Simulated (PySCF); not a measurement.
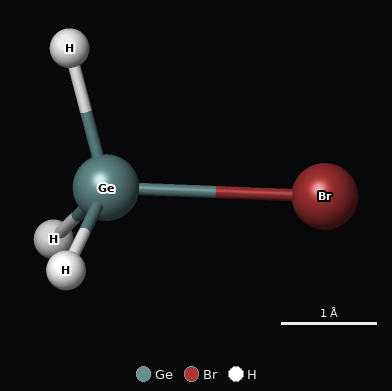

Figure 1. The input geometry (ball-and-stick view, seen at a tilt). Sticks mark near contacts.

# Frequency calculation, with input and output: GeH3Br

The run: frequency calculation of GeH3Br. Method and program: RKS PBE0-D4/def2-TZVP, density fitting (PySCF 2.14.0).

The geometry comes from this level: PBE0-D4/def2-TZVP.

Input
```python
import json, numpy as np
from pyscf import gto, scf, dft, mp, cc
EV, BOHR = 27.211386245988, 0.529177210903
mol = gto.M(atom="""
Ge -0.226475 -1.227365 -0.026711
Br 1.780775 -0.293404 0.628739
H 0.054577 -2.081118 -1.267065
H -1.182560 -0.072457 -0.340892
H -0.733433 -2.078087 1.141826
""", basis="def2-tzvp", charge=0, spin=0, max_memory=8670, verbose=0)
def mean_field(mol, dm=None):
    mf = dft.RKS(mol, xc="pbe0").density_fit()
    mf.conv_tol = 1e-9; mf.grids.level = 4
    mf.kernel(dm0=dm)
    if not mf.converged: mf = mf.newton().run(mf.mo_coeff, mf.mo_occ)
    assert mf.converged
    return mf
def d4(mol):
    from pyscf.dispersion.dftd4 import DFTD4Dispersion
    real = gto.M(atom=[(mol.atom_pure_symbol(i), mol.atom_coord(i)) for i in range(5)], unit='B', charge=mol.charge, spin=None, basis='def2-svp', verbose=0)
    r = DFTD4Dispersion(real, xc="pbe0", atm=True).get_dispersion(grad=True); return r["energy"], r["gradient"]
def energy_and_gradient(mol, dm=None):
    mf = mean_field(mol, dm); e, g = d4(mol)
    return mf, (mf.e_tot + e) * EV, (mf.nuc_grad_method().kernel()[:5] + g) * EV / BOHR
out = {}
from pyscf.hessian import thermo
mf = mean_field(mol); n = mol.natm; h = mf.Hessian().kernel(); x0 = mol.atom_coords()
for i in range(n):
    for a in range(3):
        g = []
        for s in (1, -1):
            x = x0.copy(); x[i, a] += s * 0.005; g.append(d4(mol.set_geom_(x, unit='B', inplace=False))[1])
        h[i, :, a, :] += (g[0] - g[1]) / 0.01
for i in range(n): h[i, i] -= h[i].sum(0)  # translational sum rule: the analytic Hessian lacks the grid's response
w = thermo.harmonic_analysis(mol, h, imaginary_freq=False)['freq_wavenumber']; r = w[w > 0] * 1.239842e-4; T = [298.15, 498.15, 698.15, 898.15]
print("Vibrations: " + " ".join(f"{a:.2f}" for a in w) + f" cm⁻¹, zero-point energy {r.sum() / 2:.6f} eV")
A = [r.sum() / 2 + 8.617333e-5 * t * np.log(1 - np.exp(-r / 8.617333e-5 / t)).sum() for t in T]
out.update(energy=(mf.e_tot + d4(mol)[0]) * EV, converged=True, hessian=(h.transpose(0, 2, 1, 3).reshape(3 * n, -1) * EV / BOHR**2).round(5).tolist(), temperatures=T, free_energy=A)
out['s2'] = mf.spin_square()[0]; out['nelec'] = mol.nelec
print(f"Total energy {out['energy']:.6f} eV, <S^2> {out['s2']:.4f}")
json.dump(out, open("out.json", "w"), default=float)
```

Run as:
```bash
OMP_NUM_THREADS=4 python run.py
```

Output
```
Vibrations: 309.20 572.25 572.33 833.12 870.19 870.33 2174.48 2186.85 2187.23 cm⁻¹, zero-point energy 0.655627 eV
Total energy -126599.147139 eV, <S^2> 0.0000
```

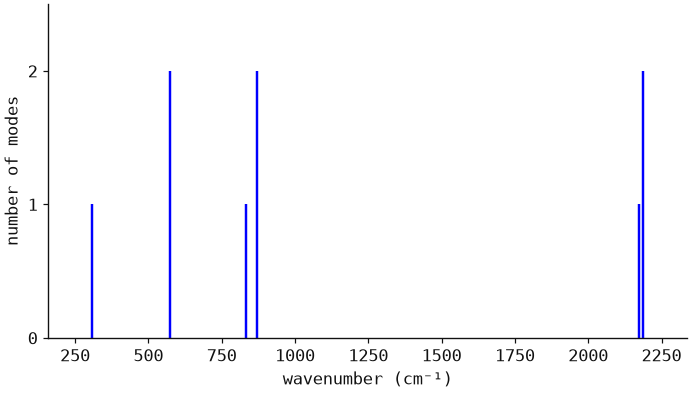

Figure 2. Harmonic vibrational wavenumbers from the force constants; neighbouring modes closer than 9 cm⁻¹ are counted in one stick. 9 modes from 309 to 2187 cm⁻¹, none imaginary.

Key numbers

| quantity | value |
| --- | --- |
| outcome | converged |
| total energy | −126599.1471 eV |
| hardware | 4 threads of Arm Neoverse V2, 23 GiB of memory available, shared host |
| wall time | 58 s (CPU time 3.4 min) |
| peak memory | 1.6 GiB |
